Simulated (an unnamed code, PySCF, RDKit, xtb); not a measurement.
**Which structure has the formula KPNH3Se?**

Only the formula KPNH3Se is given. Aim: find the structure of lowest free energy at 298.15 K, then its properties.

The funnel: GFN2-xTB relaxations, single points with a density functional, relaxations at B3LYP-D3(BJ)/def2-SVP, harmonic vibrations, and a last energy at a higher level. All values are calculated.

12 further runs of the same task are left out: 12 set aside as unsound or not needed.

## (1) Candidates

All bonding patterns within simple valence rules are listed by program: one Lewis structure each, at most two rings and one unusual centre or charged pair. O–O, O–halogen and N–halogen bonds and N–N–N chains are not drawn. That gives 39 candidates.

c005 P/[SeH]=[N]\[K]; c014 P[N]([K])[SeH]; c045 N[Se@](=P)[K]; c109 [PH-][NH2+][Se][K]; c124 [K][P@H2+][N-][SeH]; c132 P/N=[SeH]\[K]; c141 [K][NH][P@H2+][Se-]; c162 [K][P@H][NH2+][Se-]; c178 [NH3+][P-][Se][K]; c184 N/P=[SeH]\[K]; c205 [NH-][P@H2+][Se][K]; c343 N=[Se@H](=P)[K]; c356 N=[SeH][P@H][K]; c366 N[P@]([K])[SeH]; c367 [K][Se@@H]1N[P@H]1; c381 [K][P-][NH2+][SeH]; c407 N=[Se@](P)[K]; c422 P/[SeH]=[N]/[K]; c438 P[N@H+]([K])[Se-]; c457 [K][Se@H]1N[P@H]1; c467 [K][NH][P@H][SeH]; c505 P/N=[SeH]/[K]; c529 [P@H3+][N-][Se][K]; c571 N/P=[SeH]/[K]; c588 [K][P@H]N[SeH]; c674 P=[SeH][NH][K]; c733 N[Se@H](#P)[K]; c748 N#[Se@H](P)[K]; c755 [PH-][N@H+]([K])[SeH]; c780 N=[P@H]([K])[SeH]; c828 [K][N-][P@H2+][SeH]; c852 N/[SeH]=[P]\[K]; c865 N[P@H]([K])=[Se]; c914 N[P@H][Se][K]; c917 PN[Se][K]; c919 [K][NH2+][P-][SeH]; c950 P[Se][NH][K]; c958 N[Se][P@H][K]; c979 N/[SeH]=[P]/[K].

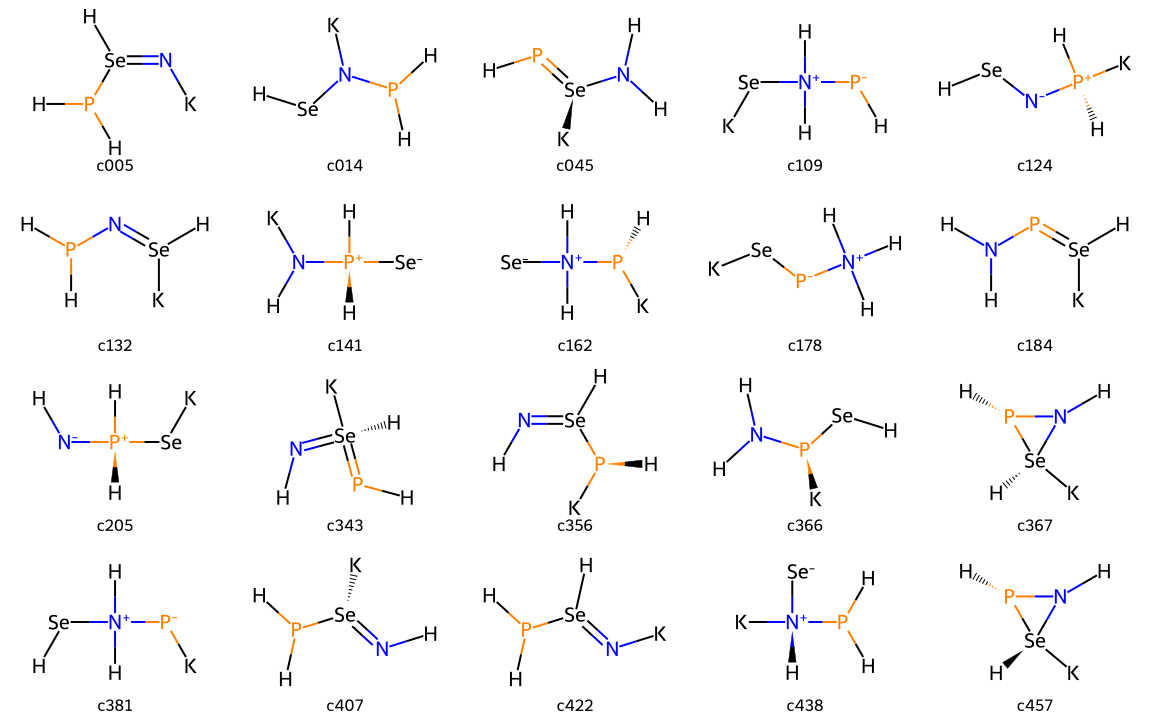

Structural formulas of the candidates (the first 20).

Candidates are built by distance geometry, with a force field where one applies, in up to four conformers (letters a to d). 16 starts with atoms placed at random are added, to find patterns that the rules miss.

## (2) Search with GFN2-xTB

All 77 starts are relaxed the same way. One of them, c296 (atoms placed at random), in full:

File start.xyz:

```xyz
7
c296
K      0.023390    -1.863090    -1.122810
N     -0.094150     1.214030    -0.487740
P     -0.049510     1.402230     1.592560
Se    -1.859560     0.009330    -0.274650
H      1.872510     0.251520     0.731540
H     -0.069450     0.050150    -1.691280
H     -0.384110     0.178360     0.439640
```

Command:

```sh
$ xtb start.xyz --gfn 2 --opt
```

Log (excerpt; [...] marks lines left out):

```text
* xtb version 6.7.1
[...]
          :  # basis functions                  31          :
[...]
          :  # electrons                        20          :
[...]
          :  Hamiltonian                  GFN2-xTB          :
[...]
          :  net charge                          0          :
          :  unpaired electrons                  0          :
[...]
   *** convergence criteria satisfied after 22 iterations ***
[...]
   *** GEOMETRY OPTIMIZATION CONVERGED AFTER 54 ITERATIONS ***
[...]
   *** convergence criteria satisfied after 3 iterations ***
[...]
         ::                     SUMMARY                     ::
         :::::::::::::::::::::::::::::::::::::::::::::::::::::
         :: total energy             -10.385309888996 Eh    ::
         :: gradient norm              0.000351393456 Eh/a0 ::
         :: HOMO-LUMO gap              1.260494233110 eV    ::
         ::.................................................::
         :: SCC energy               -10.436217595783 Eh    ::
         :: -> isotropic ES            0.063045563935 Eh    ::
         :: -> anisotropic ES         -0.003556162674 Eh    ::
         :: -> anisotropic XC          0.007189435205 Eh    ::
         :: -> dispersion             -0.004956402332 Eh    ::
         :: repulsion energy           0.050907706787 Eh    ::
         :: add. restraining           0.000000000000 Eh    ::
         :: total charge               0.000000000000 e     ::
         :::::::::::::::::::::::::::::::::::::::::::::::::::::
[...]
        10        2.0000           -0.3252099              -8.8494 (HOMO)
        11                         -0.2788876              -7.5889 (LUMO)
[...]
          | TOTAL ENERGY              -10.385309888996 Eh   |
          | GRADIENT NORM               0.000351393456 Eh/α |
          | HOMO-LUMO GAP               1.260494233110 eV   |
           -------------------------------------------------
[...]
```

## (3) Distinct minima at GFN2-xTB

76 of the 77 relaxations converged; 21 ended on a minimum already found. 55 distinct structures remain, the lowest 22 here:

| label | start | SMILES after | spin | energy (kcal/mol) | note |
| --- | --- | --- | --- | --- | --- |
| c141a | drawn | [NH]1[PH2]2[Se][K]12 ‡ | singlet | 0.0 | bonds changed |
| c914a | drawn | [NH2]1[PH]2[Se][K]12 ‡ | singlet | 3.6 | bonds changed |
| c914b | drawn | [NH2][PH]1[K][Se]1 ‡ | singlet | 4.0 | bonds changed |
| c982 | random | [H][H].[NH]1[P]2[Se][K]12 ‡ | singlet | 22.8 | fell apart |
| c457a | drawn and random | [NH]1[PH]2[SeH][K]12 ‡ | singlet | 25.5 | bonds changed |
| c126 | random and drawn | [NH]1[PH]2[SeH][K]12 ‡ | singlet | 28.1 |  |
| c588a | drawn | [NH]1[PH]2[SeH][K]12 ‡ | singlet | 28.6 | bonds changed |
| c472 | random | [NH]1[PH]2[SeH][K]12 ‡ | singlet | 29.7 |  |
| c367a | drawn | [SeH][PH]1[NH][K]1 ‡ | singlet | 30.7 | bonds changed |
| c296 | random | [NH]1[PH2][K][Se]1 ‡ | singlet | 33.0 |  |
| c917a | drawn | [NH]1[PH2][K][Se]1 ‡ | singlet | 33.0 | bonds changed |
| c919b | drawn | [NH2][P]1[K][SeH]1 ‡ | singlet | 34.4 | bonds changed |
| c780a | drawn | [NH][PH]1[K][SeH]1 ‡ | singlet | 34.6 | bonds changed |
| c184a | drawn | [NH2][P]1[KH][Se]1 ‡ | singlet | 35.0 | bonds changed |
| c366b | drawn | [NH2][P]([K])[SeH] ‡ | singlet | 35.4 |  |
| c917b | drawn | PN[Se][K] | singlet | 36.2 |  |
| c438a | drawn | PN[Se][K] | singlet | 37.0 | bonds changed |
| c919a | drawn | N[P@]([K])[SeH] | singlet | 38.8 | bonds changed |
| c366a | drawn | N[P@]([K])[SeH] | singlet | 38.8 |  |
| c958c | drawn | [NH2]1[K]2[PH][Se]12 ‡ | singlet | 39.1 | bonds changed |
| c529a | drawn | [PH3]1[N]2[K][Se]12 ‡ | singlet | 44.3 | bonds changed |
| c697 | random | [KH].[NH][P][SeH] ‡ | singlet | 46.8 | loosely bound |

‡ marks the bonded skeleton alone, with all bonds drawn single: no Lewis structure was assigned that passes a check against the bond lengths.

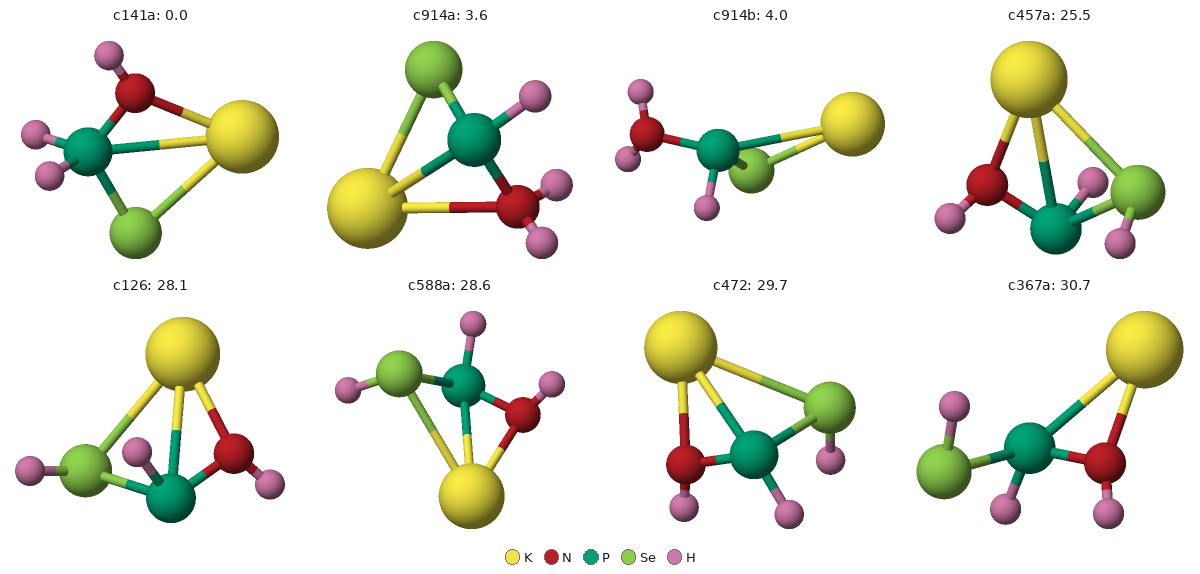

The 8 lowest minima that did not fall apart, with their GFN2-xTB energies in kcal/mol.

## (4) Single points on the low minima

A choice of the minima (the low ones first, few conformers of a pattern, up to a cap) and the lowest that fell apart get a single point at r2SCAN-D4/def2-SVP on the tight-binding geometry, and one at HF/STO-3G for comparison. The lowest singlets are also tried as triplets at the same geometry (label ending in t). Within 30 kcal/mol but not screened, among others: c588a, c472. The first, c141a:

File input.yaml:

```yaml
crystal:
  periodic: [false, false, false]
  atoms:
    - {symbol: K, position_ang: [0.152824, -2.902165, -1.585792]}
    - {symbol: N, position_ang: [1.317590, -0.748212, -1.638317]}
    - {symbol: P, position_ang: [0.299003, 0.139323, -2.450149]}
    - {symbol: Se, position_ang: [-1.432735, -0.873453, -3.073470]}
    - {symbol: H, position_ang: [2.131107, -0.201708, -1.374964]}
    - {symbol: H, position_ang: [0.841189, 0.768226, -3.586016]}
    - {symbol: H, position_ang: [-0.123482, 1.307406, -1.787865]}
basis:
  gaussian:
    orbitals: def2-SVP
magnetization:
  spin_polarized: false
hamiltonian:
  xc: r2scan
  dispersion: d4
scf:
  lower_state_search: off
```

Command:

```sh
$ dft run input.yaml --threads 2 --pin off --max-ram 4350MiB --events-out events.jsonl --progress --plain --runs-dir runs
```

Log (excerpt; [...] marks lines left out):

```text
Warning: RAYON_NUM_THREADS=2 ignored (pool sized by the plan → 2); use --threads N
Functional definition: r2SCAN
  name "r2SCAN"
[...]
1175 factors; their error is unknown
[...]
mean field -92486.91736152 eV, -3398.8315231516 hartree, gradient 2.3e-6 eV, S^2 0.000000; 0 other end points of the search recorded, 0 dependent functions left out
reference -92486.91741094 eV, -3398.8315249678 hartree; 39, 39 occupied and 64, 64 virtual orbitals, 1175 factors
Total energy: -92486.96286835 eV, -3398.8331954970 hartree
Checks for a lower state left out: stability, starts, cluster_reference, orbital_swaps, neighbouring_geometries, increment
```

Wall time 1.9 s (2 threads of Arm Neoverse V2, shared host).

Relative energies in kcal/mol, each column from its lowest structure that stays in one piece:

| label | SMILES | spin | GFN2-xTB | HF/STO-3G | r2SCAN-D4/def2-SVP |
| --- | --- | --- | --- | --- | --- |
| c914a | [NH2]1[PH]2[Se][K]12 ‡ | singlet | 3.6 | 0.0 | 0.0 |
| c914b | [NH2][PH]1[K][Se]1 ‡ | singlet | 4.0 | 7.8 | 2.6 |
| c141a | [NH]1[PH2]2[Se][K]12 ‡ | singlet | 0.0 | 49.9 | 6.9 |
| c982 | [H][H].[NH]1[P]2[Se][K]12 ‡ | singlet | 22.8 | 44.5 | 16.7 |
| c457a | [NH]1[PH]2[SeH][K]12 ‡ | singlet | 25.5 | 45.0 | 21.3 |
| c126 | [NH]1[PH]2[SeH][K]12 ‡ | singlet | 28.1 | 45.5 | 23.4 |
| c914at | [NH2]1[PH]2[Se][K]12 ‡ | triplet | – | – | 66.7 |
| c914bt | [NH2][PH]1[K][Se]1 ‡ | triplet | – | – | 70.2 |
| c141at | [NH]1[PH2]2[Se][K]12 ‡ | triplet | – | – | 108.0 |

‡ marks the bonded skeleton alone, with all bonds drawn single: no Lewis structure was assigned that passes a check against the bond lengths.

## (5) Refinement at B3LYP-D3(BJ)/def2-SVP

3 candidates are relaxed at B3LYP-D3(BJ)/def2-SVP (chosen among the lowest in one piece). The first, c914a:

File input.yaml:

```yaml
crystal:
  periodic: [false, false, false]
  atoms:
    - symbol: K
      position_ang: [-3.088524, -1.460774, 0.963521]
    - symbol: "N"
      position_ang: [-0.282655, -2.516297, 0.383663]
    - symbol: P
      position_ang: [0.072367, -1.151610, 1.397974]
    - symbol: Se
      position_ang: [-0.978409, 0.450151, 0.370591]
    - symbol: H
      position_ang: [0.023033, -2.347358, -0.575388]
    - symbol: H
      position_ang: [0.194041, -3.346080, 0.726250]
    - symbol: H
      position_ang: [1.349412, -0.822688, 0.876156]
basis:
  gaussian:
    orbitals: def2-SVP
hamiltonian:
  xc: {name: B3LYP}
  dispersion: d3bj
magnetization:
  spin_polarized: false
scf:
  lower_state_search: "off"
relax:
  f_tol: 0.003
```

Command:

```sh
$ dft run input.yaml --threads 2 --pin off --max-ram 4350MiB --events-out events.jsonl --progress --plain --runs-dir runs
```

Log (excerpt; [...] marks lines left out):

```text
Warning: RAYON_NUM_THREADS=2 ignored (pool sized by the plan → 2); use --threads N
[...]
Functional definition: B3LYP
  name "B3LYP"
[...]
1082 factors; integrals over basis functions are off by at most 4.2e-4 eV
[...]
mean field -92491.44345965 eV, -3398.9978541900 hartree, gradient 6.1e-6 eV, S^2 0.000000; 0 other end points of the search recorded, 0 dependent functions left out
[...]
Atom 3 at    -1.009921     0.629522     0.638437 Å, force    -0.000329     0.000228     0.000033 eV/Å
Atom 4 at    -0.114185    -2.430445    -0.498237 Å, force     0.000093     0.000172     0.000350 eV/Å
Atom 5 at     0.064225    -3.340644     0.860718 Å, force     0.000088    -0.000081     0.000159 eV/Å
Atom 6 at     1.447738    -0.831427     0.625483 Å, force     0.000483    -0.000099    -0.000268 eV/Å
Dipole moment:    -1.198156    -1.437879    -0.271154 e Å
Checks for a lower state left out: stability, starts, cluster_reference, orbital_swaps, neighbouring_geometries, increment
```

Run time: 36 s. Hardware: 2 threads of Arm Neoverse V2, shared host.

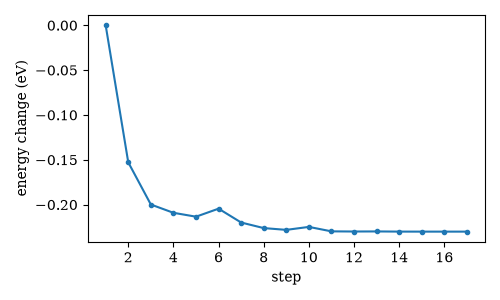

Energy along the run, all evaluated steps.

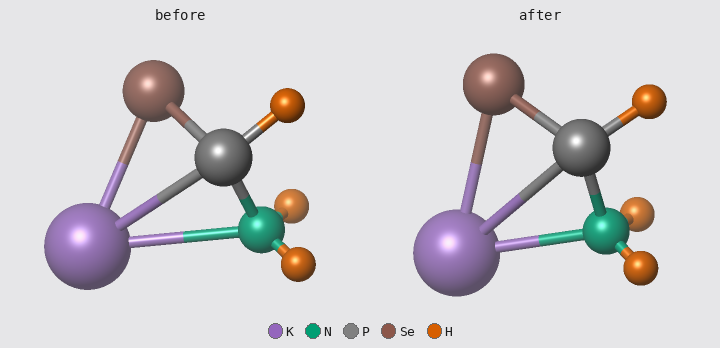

Before and after, at one scale.

After the run. Bond lengths: K1–N2 2.752 Å, N2–P3 1.820 Å, K1–Se4 3.048 Å, P3–Se4 2.248 Å, N2–H5 1.025 Å, N2–H6 1.024 Å, P3–H7 1.440 Å. Some angles: K1–N2–P3 94.5°, N2–K1–Se4 66.4°, N2–P3–Se4 102.6°, K1–Se4–P3 78.8°, K1–N2–H5 105.0°, K1–N2–H6 129.1°, P3–N2–H5 111.2°, P3–N2–H6 109.2°, N2–P3–H7 97.3°, Se4–P3–H7 99.3°.

## (6) After refinement

| label | spin | r2SCAN-D4/def2-SVP (kcal/mol) | B3LYP-D3(BJ)/def2-SVP, relaxed (kcal/mol) | time | note |
| --- | --- | --- | --- | --- | --- |
| c914a | singlet | 0.0 | 0.0 | 36 s | rearranged to [NH2]1[PH][Se][K]1 ‡ |
| c914b | singlet | 2.6 | 4.5 | 23 s |  |
| c141a | singlet | 6.9 | 10.1 | 16 s | rearranged to [NH]1[PH2][Se][K]1 ‡ |

‡ marks the bonded skeleton alone, with all bonds drawn single: no Lewis structure was assigned that passes a check against the bond lengths.

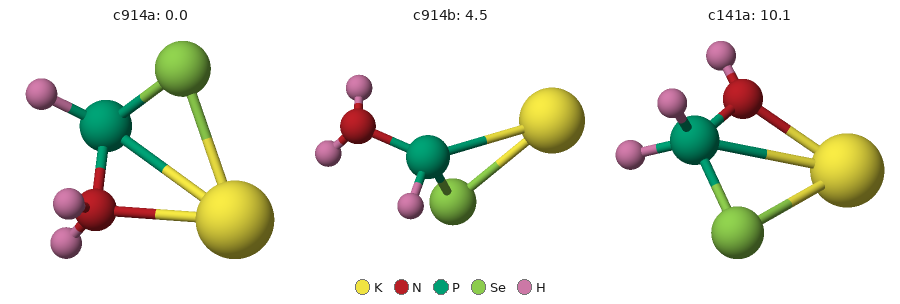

The relaxed structures, with energies at B3LYP-D3(BJ)/def2-SVP in kcal/mol.

## (7) Harmonic analysis of the finalists

The lowest few in one piece go on as finalists. Harmonic vibrations at B3LYP-D3(BJ)/def2-SVP test each finalist and give the zero-point energy and the thermal terms. The first, c914a:

File input.yaml:

```yaml
crystal:
  periodic: [false, false, false]
  atoms:
    - {symbol: K, position_ang: [-2.995533, -1.682340, 0.607229]}
    - {symbol: "N", position_ang: [-0.366976, -2.487710, 0.493133]}
    - {symbol: P, position_ang: [0.263917, -1.051613, 1.416004]}
    - {symbol: Se, position_ang: [-1.009921, 0.629522, 0.638437]}
    - {symbol: H, position_ang: [-0.114185, -2.430445, -0.498237]}
    - {symbol: H, position_ang: [0.064225, -3.340644, 0.860718]}
    - {symbol: H, position_ang: [1.447738, -0.831427, 0.625483]}
basis:
  gaussian:
    orbitals: def2-SVP
hamiltonian:
  xc: {name: B3LYP}
  dispersion: d3bj
scf:
  lower_state_search: "off"
phonons: {}
```

Command:

```sh
$ dft run input.yaml --threads 2 --pin off --max-ram 4350MiB --events-out events.jsonl --progress --plain --runs-dir runs
```

Log (excerpt; [...] marks lines left out):

```text
Warning: RAYON_NUM_THREADS=2 ignored (pool sized by the plan → 2); use --threads N
[... 2 set-up lines as earlier in the session ...]
[...]
1080 factors; integrals over basis functions are off by at most 5.0e-4 eV
[...]
mean field -92491.67805948 eV, -3399.0064755749 hartree, gradient 3.6e-6 eV, S^2 0.000000; 0 other end points of the search recorded, 0 dependent functions left out
[...]
Atom 5 at     0.064225    -3.340644     0.860718 Å, force     0.000088    -0.000068     0.000160 eV/Å
Atom 6 at     1.447738    -0.831427     0.625483 Å, force     0.000474    -0.000085    -0.000314 eV/Å
Dipole moment:    -1.198157    -1.437879    -0.271154 e Å
Vibrations: 53.62 154.80 171.56 253.88 375.29 428.96 605.67 782.32 796.80 912.34 1024.89 1548.83 2258.21 3437.44 3527.73 cm⁻¹, zero-point energy 1.012477 eV
Checks for a lower state left out: stability, starts, cluster_reference, orbital_swaps, neighbouring_geometries, increment
```

Wall time 74 s (2 threads of Arm Neoverse V2, shared host).

## (8) Zero-point energy and free-energy terms

At 298.15 K and 1 atm, ideal gas, rigid rotor and harmonic oscillator:

| label | SMILES | spin | point group | lowest mode (cm⁻¹) | zero-point (kcal/mol) | G − E (kcal/mol) |
| --- | --- | --- | --- | --- | --- | --- |
| c914a | [NH2]1[PH][Se][K]1 ‡ | singlet | C1 | 54 | 23.3 | 2.5 |
| c914b | [NH2][PH]1[K][Se]1 ‡ | singlet | C1 | 78 | 23.5 | 2.6 |
| c141a | [NH]1[PH2][Se][K]1 ‡ | singlet | Cs | 114 | 21.8 | 1.8 |

Chiral structures get −RT ln 2 for their mirror image.

‡ marks the bonded skeleton alone, with all bonds drawn single: no Lewis structure was assigned that passes a check against the bond lengths.

## (9) Last filter: a higher level

Single points at CCSD(T)/def2-SVP + MP2/def2-TZVPP - MP2/def2-SVP on the refined geometries decide the order.

c914a, CCSD(T)/def2-SVP:

Changes to input.yaml since step 7:

```diff
@@ -13,7 +13,4 @@
     orbitals: def2-SVP
-hamiltonian:
-  xc: {name: B3LYP}
-  dispersion: d3bj
-scf:
-  lower_state_search: "off"
-phonons: {}
+correlation:
+  method: ccsd_t
+  frozen_orbitals: {P: 5, H: 0, Se: 9, K: 5, "N": 1}
```

Command:

```sh
$ dft run input.yaml --threads 2 --pin off --max-ram 4350MiB --events-out events.jsonl --progress --plain --runs-dir runs
```

Log (excerpt; [...] marks lines left out):

```text
Warning: RAYON_NUM_THREADS=2 ignored (pool sized by the plan → 2); use --threads N
Functional definition: HF
  name "HF"
[...]
993 factors; integrals over basis functions are off by at most 1.2e-3 eV
[...]
mean field -92395.82645752 eV, -3395.4839941732 hartree, gradient 8.7e-6 eV, S^2 0.000000; 0 other end points of the search recorded, 0 dependent functions left out
20 core orbitals not correlated: weight in the atoms' cores, before any rotation towards them, 1.000 or more for the frozen orbitals, at most 0.000 for the correlated occupied ones
reference -92395.82645752 eV, -3395.4839941732 hartree; 19, 19 occupied and 64, 64 virtual orbitals, 993 factors
second order -15.68740876 eV of doubles, -0.00000000 eV of singles
cycle   1  -16.03162175 eV  change   -3.4e-1 eV  update   8.9e-2
[...]
cycle   9  -16.50510605 eV  change   -3.7e-5 eV  update   4.3e-5
perturbative correction -0.45945288 eV, -0.0168845818 hartree
Total energy: -92412.79101645 eV, -3396.1074302150 hartree
```

Run time: 6.9 s. Hardware: 2 threads of Arm Neoverse V2, shared host.

## (10) c914a at MP2/def2-TZVPP

Changes to input.yaml since step 9:

```diff
@@ -1 +1,4 @@
+basis:
+  gaussian:
+    orbitals: def2-TZVPP
 crystal:
@@ -10,7 +13,4 @@
     - {symbol: H, position_ang: [1.447738, -0.831427, 0.625483]}
-basis:
-  gaussian:
-    orbitals: def2-SVP
 correlation:
-  method: ccsd_t
+  method: mp2
   frozen_orbitals: {P: 5, H: 0, Se: 9, K: 5, "N": 1}
```

Command:

```sh
$ dft run input.yaml --threads 2 --pin off --max-ram 4350MiB --events-out events.jsonl --progress --plain --runs-dir runs
```

Log (excerpt; [...] marks lines left out):

```text
Warning: RAYON_NUM_THREADS=2 ignored (pool sized by the plan → 2); use --threads N
[... 2 set-up lines as earlier in the session ...]
[...]
1322 factors; integrals over basis functions are off by at most 1.0e-3 eV
[...]
mean field -92411.17307491 eV, -3396.0479719599 hartree, gradient 3.0e-6 eV, S^2 0.000000; 0 other end points of the search recorded, 0 dependent functions left out
20 core orbitals not correlated: weight in the atoms' cores, before any rotation towards them, 1.000 or more for the frozen orbitals, at most 0.000 for the correlated occupied ones
reference -92411.17307491 eV, -3396.0479719599 hartree; 19, 19 occupied and 157, 157 virtual orbitals, 1322 factors
second order -22.01560390 eV of doubles, -0.00000000 eV of singles
Total energy: -92433.18867880 eV, -3396.8570304803 hartree
```

Run time: 4.2 s. Hardware: 2 threads of Arm Neoverse V2, shared host.

(Part 1 of 2 ends here.)
